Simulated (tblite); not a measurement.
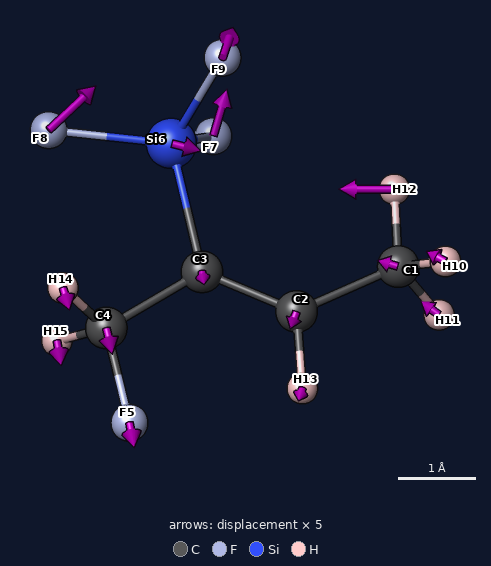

This is a relaxation of C$_{4}$H$_{6}$F$_{4}$Si. The starting structure is drawn; purple arrows show the displacements, 5 times their true length. The two geometries are superimposed by the best rigid fit.

Style: ball-and-stick. Shown at a tilt.

The calculation used GFN2-xTB geometry optimisation, gas phase in tblite 0.8.0. 

Question: Describe the change and its energy.

Answer: After 37 geometry steps the energy has fallen by 17.9 kJ/mol. F8 moves most after the best rigid fit: 0.18 Å. Largest moves by element: F 0.18 Å, H 0.15 Å, Si 0.08 Å, C 0.08 Å. Among the contacts that change: Si6–F8 1.612 → 1.589 Å, C2–C3 1.352 → 1.334 Å, C4–H14 1.086 → 1.096 Å, Si6–F7 1.598 → 1.589 Å. Among the angles between lasting bonds that change: C3–Si6–F7 109.1° → 116.0°, F7–Si6–F9 110.4° → 103.5°, C3–Si6–F9 109.5° → 115.9°.
